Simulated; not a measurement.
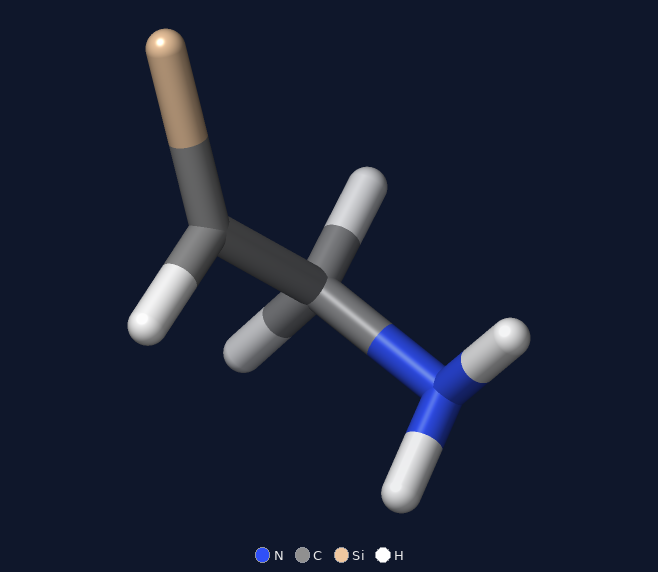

The computed structure is the end point of a PBE0-D4/def2-TZVP optimisation. No frequency run is at hand to confirm it as a minimum. Properties computed with RKS PBE0-D4/def2-TZVPP.

What does the calculation give?

The species is C2H5NSi.
- HOMO energy (Kohn–Sham orbital): −6.21 eV
- LUMO energy (Kohn–Sham orbital): −2.57 eV
- HOMO–LUMO gap: 3.65 eV
- dispersion correction: −14.5 kJ/mol

Timing: the PBE0-D4/def2-TZVPP run behind this (9 atoms in its input) took 3.4 s of wall time on 2 threads of Arm Neoverse V1. The host was shared, so the time is rough. The program was a development build.
